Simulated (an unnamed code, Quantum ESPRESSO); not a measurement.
# Ru(0001) under a row of overlayers, part 2 of 9

Which overlayers raise and which lower the work function of Ru(0001), and does electronegativity predict it?

Quantum ESPRESSO 7.5; plane-wave DFT, PBE, GBRV ultrasoft pseudopotentials; geometry by the unnamed code with PAW datasets.

So far. Step 2 (Geometry from the unnamed code, clean face): The relaxation lowers the energy by 3 meV an atom. Held were the atoms numbered 1 and 2; the forces quoted are those on the free ones.

## (3) Self-consistent run, clean face

The effective screening medium with bc1 puts vacuum on both sides and removes the images along the normal. The slab must sit about z = 0, symmetry is kept, and the .esm1 file holds the planar potential.

Level of this step: plane-wave DFT, PBE, GBRV ultrasoft pseudopotentials (Quantum ESPRESSO 7.5).

clean.esm.in

```
&control
  prefix = 'clean.esm'
  outdir = './out'
  pseudo_dir = './pseudo'
  calculation = 'scf'
  tprnfor = .true.
/
&system
  ibrav = 0
  nat = 4
  ntyp = 1
  ecutwfc = 40
  ecutrho = 200
  occupations = 'smearing'
  smearing = 'mv'
  degauss = 0.02
  assume_isolated = 'esm'
  esm_bc = 'bc1'
/
&electrons
  conv_thr = 1e-07
  mixing_beta = 0.4
  electron_maxstep = 120
  mixing_mode = 'local-TF'
/
ATOMIC_SPECIES
  Ru  101.0700  ru_pbe_v1.2.uspp.F.UPF
CELL_PARAMETERS angstrom
  2.69999999998962 0.00000000000000 0.00000000000000
  1.34999999999481 2.33826859020899 0.00000000000000
  0.00000000000000 0.00000000000000 22.41520000000000
ATOMIC_POSITIONS crystal
  Ru  0.666666666667 0.666666666667 -0.142319924951
  Ru  0.000000000000 0.000000000000 -0.046920374651
  Ru  0.666666666667 0.666666666667 0.049266127868
  Ru  -0.000000000000 -0.000000000000 0.142319924951
K_POINTS automatic
  12 12 1 0 0 0
```

Command:

```sh
OMP_NUM_THREADS=1 mpirun -n 4 pw.x -nk 4 -in clean.esm.in > clean.esm.out
```

What it wrote:

```text
Program PWSCF v.7.5 starts
[citation notice left out]

     Parallel version (MPI & OpenMP), running on       4 processor cores
     Number of MPI processes:                 4
     Threads/MPI process:                     1

     MPI processes distributed on     1 nodes
[...]
Current dimensions of program PWSCF are:
     Max number of different atomic species (ntypx) = 10
     Max number of k-points (npk) =  40000
     Max angular momentum in pseudopotentials (lmaxx) =  4
     Message from routine setup:
     using ibrav=0 with symmetry is DISCOURAGED, use correct ibrav instead

     K-points division:     npool     =       4
     Subspace diagonalization in iterative solution of the eigenvalue problem:
     a serial algorithm will be used

     G-vector sticks info
     --------------------
     sticks:   dense  smooth     PW     G-vecs:    dense   smooth      PW
     Sum         361     295     91                45719    32625    6139

     Using Slab Decomposition

     bravais-lattice index     =            0
     lattice parameter (alat)  =       5.1023  a.u.
     unit-cell volume          =     954.9868 (a.u.)^3
     number of atoms/cell      =            4
     number of atomic types    =            1
     number of electrons       =        64.00
     number of Kohn-Sham states=           38
     kinetic-energy cutoff     =      40.0000  Ry
     charge density cutoff     =     200.0000  Ry
     scf convergence threshold =      1.0E-07
     mixing beta               =       0.4000
     number of iterations used =            8  local-TF  mixing
     Exchange-correlation= SLA  PW   PBE  PBE
                           (   1   4   3   4   0   0   0)

     Effective Screening Medium Method
     =================================
     Boundary Conditions: Vacuum-Slab-Vacuum
     total charge in unit cell        =   0.0000
     grid points for fit at edges     =        4

     celldm(1)=   5.102261  celldm(2)=   0.000000  celldm(3)=   0.000000
     celldm(4)=   0.000000  celldm(5)=   0.000000  celldm(6)=   0.000000

     crystal axes: (cart. coord. in units of alat)
               a(1) = (   1.000000   0.000000   0.000000 )
               a(2) = (   0.500000   0.866025   0.000000 )
               a(3) = (   0.000000   0.000000   8.301926 )

     reciprocal axes: (cart. coord. in units 2 pi/alat)
               b(1) = (  1.000000 -0.577350  0.000000 )
               b(2) = (  0.000000  1.154701  0.000000 )
               b(3) = (  0.000000  0.000000  0.120454 )

     PseudoPot. # 1 for Ru read from file:
     ./pseudo/ru_pbe_v1.2.uspp.F.UPF
     Pseudo is Ultrasoft + core correction, Zval = 16.0
     Generated by new atomic code, or converted to UPF format
     Using radial grid of  967 points,  6 beta functions with:
                l(1) =   0
                l(2) =   0
                l(3) =   1
                l(4) =   1
                l(5) =   2
                l(6) =   2
     Q(r) pseudized with  8 coefficients,  rinner =    1.300   1.300   1.300
                                                       1.300   1.300

     atomic species   valence    mass     pseudopotential
     Ru               16.00   101.07000     Ru( 1.00)

      6 Sym. Ops. (no inversion) found

   Cartesian axes

     site n.     atom                  positions (alat units)
         1        Ru     tau(   1) = (   1.0000000   0.5773503  -1.1815295  )
         2        Ru     tau(   2) = (   0.0000000   0.0000000  -0.3895295  )
         3        Ru     tau(   3) = (   1.0000000   0.5773503   0.4090037  )
         4        Ru     tau(   4) = (   0.0000000   0.0000000   1.1815295  )

     number of k points=    19  Marzari-Vanderbilt smearing, width (Ry)=  0.0200
                       cart. coord. in units 2pi/alat
        k(    1) = (   0.0000000   0.0000000   0.0000000), wk =   0.0138889
        k(    2) = (   0.0000000   0.0962250   0.0000000), wk =   0.0833333
        k(    3) = (   0.0000000   0.1924501   0.0000000), wk =   0.0833333
        k(    4) = (   0.0000000   0.2886751   0.0000000), wk =   0.0833333
        k(    5) = (   0.0000000   0.3849002   0.0000000), wk =   0.0833333
        k(    6) = (   0.0000000   0.4811252   0.0000000), wk =   0.0833333
        k(    7) = (   0.0000000  -0.5773503   0.0000000), wk =   0.0416667
        k(    8) = (   0.0833333   0.1443376   0.0000000), wk =   0.0833333
        k(    9) = (   0.0833333   0.2405626   0.0000000), wk =   0.1666667
        k(   10) = (   0.0833333   0.3367877   0.0000000), wk =   0.1666667
[...]
k(   19) = (   0.3333333  -0.5773503   0.0000000), wk =   0.0277778

     Dense  grid:    45719 G-vectors     FFT dimensions: (  24,  24, 192)

     Smooth grid:    32625 G-vectors     FFT dimensions: (  24,  24, 180)

     Initial potential from superposition of free atoms

     starting charge      59.9999, renormalised to      64.0000

     negative rho (up, down):  3.249E-01 0.000E+00
     Starting wfcs are   52 randomized atomic wfcs

     Self-consistent Calculation

     iteration #  1     ecut=    40.00 Ry     beta= 0.40
     Davidson diagonalization with overlap
     ethr =  1.00E-02,  avg # of iterations =  2.2

     negative rho (up, down):  3.253E-01 0.000E+00

     total energy              =    -777.39740850 Ry
     estimated scf accuracy    <       4.59742819 Ry

     iteration #  2     ecut=    40.00 Ry     beta= 0.40
[...]
negative rho (up, down):  3.728E-01 0.000E+00

[...]
total energy              =    -775.69551472 Ry
     estimated scf accuracy    <       2.76667438 Ry

     iteration #  3     ecut=    40.00 Ry     beta= 0.40
[...]
negative rho (up, down):  3.626E-01 0.000E+00

[...]
total energy              =    -776.54227145 Ry
     estimated scf accuracy    <       1.17615747 Ry

     iteration #  4     ecut=    40.00 Ry     beta= 0.40
[...]
negative rho (up, down):  3.666E-01 0.000E+00

[...]
total energy              =    -776.78639411 Ry
     estimated scf accuracy    <       0.06726862 Ry

     iteration #  5     ecut=    40.00 Ry     beta= 0.40
[...]
negative rho (up, down):  3.689E-01 0.000E+00

[...]
total energy              =    -776.85629487 Ry
     estimated scf accuracy    <       0.04184875 Ry

     iteration # 10     ecut=    40.00 Ry     beta= 0.40
[...]
c_bands:  3 eigenvalues not converged
[...]
negative rho (up, down):  3.278E-01 0.000E+00

[...]
total energy              =    -776.83996554 Ry
     estimated scf accuracy    <       0.15791042 Ry

     iteration # 11     ecut=    40.00 Ry     beta= 0.40
[...]
negative rho (up, down):  3.229E-01 0.000E+00

[...]
total energy              =    -776.87572835 Ry
     estimated scf accuracy    <       0.00198983 Ry

     iteration # 12     ecut=    40.00 Ry     beta= 0.40
[...]
c_bands:  1 eigenvalues not converged
     c_bands:  3 eigenvalues not converged
     c_bands:  1 eigenvalues not converged
[...]
negative rho (up, down):  3.204E-01 0.000E+00

[...]
total energy              =    -776.87109285 Ry
     estimated scf accuracy    <       0.03125156 Ry

     iteration # 13     ecut=    40.00 Ry     beta= 0.40
[...]
negative rho (up, down):  3.180E-01 0.000E+00

[...]
total energy              =    -776.87750008 Ry
     estimated scf accuracy    <       0.00053717 Ry

     iteration # 14     ecut=    40.00 Ry     beta= 0.40
[...]
negative rho (up, down):  3.154E-01 0.000E+00

[...]
total energy              =    -776.87963375 Ry
     estimated scf accuracy    <       0.00059832 Ry

[...]
iteration # 18     ecut=    40.00 Ry     beta= 0.40
[...]
c_bands:  1 eigenvalues not converged
[...]
negative rho (up, down):  3.156E-01 0.000E+00

[...]
total energy              =    -776.88043637 Ry
     estimated scf accuracy    <       0.00001857 Ry

     iteration # 19     ecut=    40.00 Ry     beta= 0.40
[...]
negative rho (up, down):  3.154E-01 0.000E+00

[...]
total energy              =    -776.88030354 Ry
     estimated scf accuracy    <       0.00002764 Ry

     iteration # 20     ecut=    40.00 Ry     beta= 0.40
[...]
negative rho (up, down):  3.154E-01 0.000E+00

[...]
total energy              =    -776.88027419 Ry
     estimated scf accuracy    <       0.00000149 Ry

     iteration # 21     ecut=    40.00 Ry     beta= 0.40
[...]
c_bands:  3 eigenvalues not converged
[...]
negative rho (up, down):  3.154E-01 0.000E+00

[...]
total energy              =    -776.88029236 Ry
     estimated scf accuracy    <       0.00000737 Ry

     iteration # 22     ecut=    40.00 Ry     beta= 0.40
[...]
negative rho (up, down):  3.154E-01 0.000E+00

[...]
total energy              =    -776.88031198 Ry
     estimated scf accuracy    <       0.00000109 Ry

     iteration # 23     ecut=    40.00 Ry     beta= 0.40
[...]
negative rho (up, down):  3.154E-01 0.000E+00

[...]
total energy              =    -776.88030212 Ry
     estimated scf accuracy    <       0.00000038 Ry

     iteration # 24     ecut=    40.00 Ry     beta= 0.40
[...]
negative rho (up, down):  3.154E-01 0.000E+00

[...]
total energy              =    -776.88028092 Ry
     estimated scf accuracy    <       0.00000012 Ry

     iteration # 25     ecut=    40.00 Ry     beta= 0.40
[...]
negative rho (up, down):  3.154E-01 0.000E+00

[...]
End of self-consistent calculation

          k = 0.0000 0.0000 0.0000 (  4057 PWs)   bands (ev):

   -78.3511 -78.2448 -77.8523 -77.8071 -48.6946 -48.2573 -47.8962 -47.8962
   -47.8044 -47.8044 -47.7307 -47.6040 -47.4080 -47.4080 -47.3622 -47.3622
   -12.6077 -11.4196 -11.0073 -10.6820  -7.9162  -7.9162  -7.7418  -7.7418
    -7.7198  -7.6316  -7.1700  -7.1700  -7.0441  -7.0441  -6.8444  -5.8957
    -5.8957  -4.9729  -4.9133  -4.9133  -4.0910  -4.0907

          k = 0.0000 0.0962 0.0000 (  4035 PWs)   bands (ev):

   -78.3422 -78.2385 -77.8456 -77.8003 -48.6768 -48.2597 -47.9402 -47.9110
   -47.8770 -47.8151 -47.7049 -47.6120 -47.4548 -47.4194 -47.4103 -47.3738
   -12.3594 -11.1855 -10.7966 -10.4388  -8.1852  -8.0056  -7.8944  -7.7332
    -7.6561  -7.5808  -7.2754  -7.1406  -7.0122  -6.8769  -6.7828  -6.0653
    -5.9516  -5.4565  -5.1875  -4.9719  -4.6519  -4.0965

          k = 0.0000 0.1925 0.0000 (  4041 PWs)   bands (ev):

   -78.3176 -78.2213 -77.8274 -77.7817 -48.6284 -48.2884 -48.0560 -48.0096
   -47.9510 -47.8446 -47.6870 -47.6449 -47.5742 -47.5301 -47.4505 -47.4053
   -11.7041 -10.6252 -10.3273  -9.8403  -8.7211  -8.4919  -8.3095  -7.8327
    -7.6497  -7.2527  -7.2300  -7.0215  -6.9494  -6.6762  -6.5228  -6.3875
    -6.0681  -5.8333  -5.3437  -5.0636  -4.1653  -4.1201

          k = 0.0000 0.2887 0.0000 (  4075 PWs)   bands (ev):

   -78.2833 -78.1984 -77.8025 -77.7562 -48.5678 -48.3970 -48.2247 -48.0951
   -48.0042 -47.8856 -47.7729 -47.7303 -47.6638 -47.6144 -47.4927 -47.4482
   -11.0207 -10.3409 -10.1419  -9.5508  -9.1904  -8.7430  -8.6136  -7.8780
    -7.6174  -7.2626  -7.0547  -6.8340  -6.7114  -6.7064  -6.0736  -5.7849
    -5.6417  -5.1614  -5.0701  -4.9176  -4.1382  -3.5791

          k = 0.0000 0.3849 0.0000 (  4085 PWs)   bands (ev):

   -78.2477 -78.1764 -77.7774 -77.7306 -48.5602 -48.5466 -48.3482 -48.1630
   -48.0564 -47.9270 -47.9151 -47.8491 -47.6756 -47.6424 -47.5346 -47.4907
   -10.9177 -10.6494 -10.4008  -9.8385  -9.3914  -9.1800  -8.7156  -7.5044
    -7.4563  -7.2153  -6.9939  -6.5132  -6.1238  -5.4663  -5.3405  -4.7723
    -4.7064  -4.6116  -4.3269  -4.2170  -4.0300  -3.4687

          k = 0.0000 0.4811 0.0000 (  4107 PWs)   bands (ev):

   -78.2205 -78.1614 -77.7590 -77.7117 -48.6822 -48.6212 -48.3608 -48.2413
   -48.0940 -48.0066 -47.9575 -47.8983 -47.6954 -47.6506 -47.5651 -47.5217
   -11.0995 -10.9782 -10.7852 -10.0535  -9.5982  -9.5216  -8.8462  -7.6970
    -7.6245  -6.6502  -6.5373  -6.3672  -5.2332  -4.9759  -4.2445  -3.9714
    -3.8002  -3.6636  -3.6251  -3.3902  -3.2361  -3.0389

[...]
the Fermi energy is    -5.0859 ev

!    total energy              =    -776.88020834 Ry
     estimated scf accuracy    <       0.00000008 Ry
     smearing contrib. (-TS)   =       0.00069524 Ry
     internal energy E=F+TS    =    -776.88090358 Ry

     The total energy is F=E-TS. E is the sum of the following terms:
     one-electron contribution =   11875.42633775 Ry
     hartree contribution      =   -5957.61053428 Ry
     xc contribution           =    -103.56968638 Ry
     ewald contribution        =   -6591.12702067 Ry

     convergence has been achieved in  25 iterations

     negative rho (up, down):  3.154E-01 0.000E+00

     Forces acting on atoms (cartesian axes, Ry/au):

     atom    1 type  1   force =     0.00000000    0.00000000    0.01900969
     atom    2 type  1   force =     0.00000000    0.00000000   -0.01753650
     atom    3 type  1   force =     0.00000000    0.00000000   -0.00022767
     atom    4 type  1   force =     0.00000000    0.00000000   -0.00085367

     Total force =     0.025878     Total SCF correction =     0.002763
     SCF correction compared to forces is large: reduce conv_thr to get better values

[...]
=------------------------------------------------------------------------------=
   JOB DONE.
=------------------------------------------------------------------------------=
[...]
```

Read from the output:

| Item | Value |
| --- | --- |
| free energy | -10569.9937 eV |
| Fermi energy | -5.086 eV |
| vacuum line at the lower end of the cell, over the Fermi level | 5.097 eV |
| vacuum line at the upper end of the cell, over the Fermi level | 5.075 eV |

The potential energy, planar mean oscillates, so the rows of the table below give means over windows of 1 Å about each position, cut where the curve ends. Its maxima inside the range that stand out by 2 % of the span (Å: eV): -2.1: -1.82, 0.0: -1.90, 2.1: -2.49. Its minima: -3.1: -48.5, -1.1: -49.2, 1.1: -48.6, 3.1: -48.5.

Electrostatic potential energy of an electron; zero at the Fermi level. Table of potential energy, planar mean by z; means over each step:

| z (Å) | potential energy, planar mean (eV) |
| --- | --- |
| -11 | 5.10 |
| -10 | 5.10 |
| -9 | 5.10 |
| -8 | 5.10 |
| -7 | 5.09 |
| -6 | 5.03 |
| -5 | 4.24 |
| -4 | -7.16 |
| -3 | -33.0 |
| -2 | -6.12 |
| -1 | -35.6 |
| 0 | -5.27 |
| 1 | -35.1 |
| 2 | -7.51 |
| 3 | -33.1 |
| 4 | -7.20 |
| 5 | 4.21 |
| 6 | 5.01 |
| 7 | 5.07 |
| 8 | 5.07 |
| 9 | 5.07 |
| 10 | 5.07 |
| 11 | 5.07 |

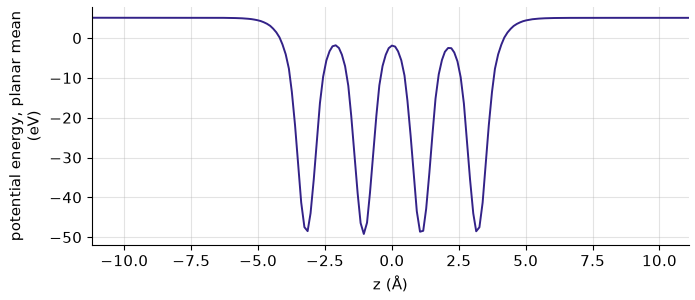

Potential energy, planar mean, plotted against z.

The vacuum levels are read from the outermost 0.7 Å of the cell on either side.

The run needed 25 iterations to bring the estimated error under 1e-07 Ry; the largest force on any atom, held or free, is 0.49 eV/Å.

Inside the slab this potential holds the local part of the pseudopotentials, which can be repulsive at the nuclei; only its value in the vacuum has a meaning of its own.

(Continued in part 3 of 9.)

[Logs are printed without paths, hosts, clocks, repeated set-up lines and the standing remarks that a program may print on its own settings, such as how far it seeks lower states.]

[Hosts, paths, dates, database ids (printed as entryN), source tags and the programs' standing remarks are cut or masked in the printed files.]

[Maps of the electrostatic potential energy from the unnamed code leave out the sawtooth potential of an applied field or a dipole correction, so their vacuum need not be flat; planar profiles and work functions include it.]
